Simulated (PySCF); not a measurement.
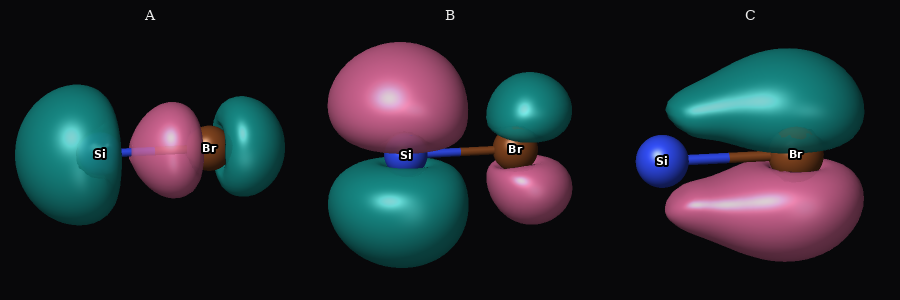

Figure. SiBr (charge +1). Three frontier orbitals, each drawn at the value that holds 80 % of its norm (teal and pink are the two phases), in no order; of a degenerate pair one member is drawn.

Computed with PBE0/def2-TZVPPD, non-relativistic Hamiltonian with scalar-relativistic core potentials where named, at a bond length of 2.114 Å (PySCF 2.14.0).

> Label each orbital by symmetry, say whether it is occupied, and order them by energy.

Orbital C: π, occupied, −15.96 eV; mainly on Br (85 %).
Orbital A: σ, occupied, −15.56 eV; shared between the atoms (Si 65 %, Br 35 %).
Orbital B: π, empty, −9.44 eV; mainly on Si (85 %).
